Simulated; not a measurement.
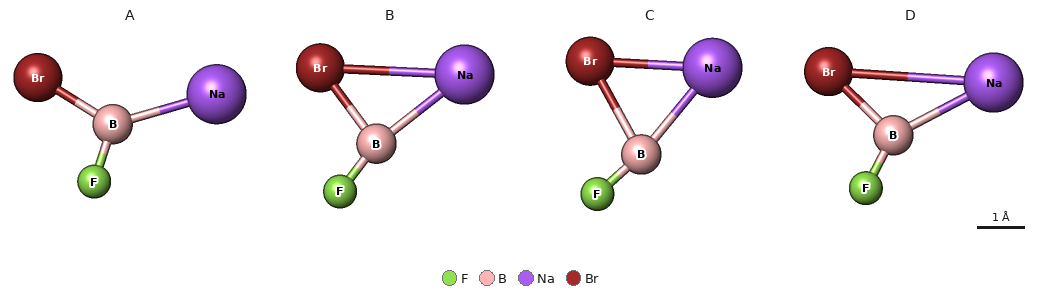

4 geometries from one relaxation of NaBBrF, in shuffled order. Style: ball-and-stick. Shown at a tilt.

The calculation used an electronic-structure code, RKS PBE0-D4/def2-TZVP. Settings: force threshold 0.005 eV/Å; at most 200 steps.

Put them in the order of the run, from the start to the converged end.

Answer. A, D, B, C. They are steps 0, 6, 10, 17, at +4.92 kcal/mol, +2.61 kcal/mol, +2.11 kcal/mol relative to the last. The Na atom moves most after the best rigid fit: 0.81 Å. By element the largest moves are Na 0.81 Å, Br 0.78 Å, B 0.72 Å, F 0.45 Å. Some distances before and after: Br–Na 3.932 → 2.677 Å, B–Br 1.978 → 2.423 Å, B–Na 2.340 → 2.450 Å, B–F 1.343 → 1.284 Å. New bonds form: Br–Na (3.93 → 2.68 Å). Among the angles between lasting bonds that change: Na–B–Br 131.0° → 66.6°, F–B–Na 122.0° → 171.1°, F–B–Br 107.0° → 104.4°. Over 15 accepted moves (17 points after the start) the energy falls by 4.92 kcal/mol. Largest force component: 1.1 eV/Å at the start, 0.0026 eV/Å at the end. The line search rejected the trial steps at points 5, 12 of the run. The run took 73 s on 2 threads of Arm Neoverse V1 (shared host).
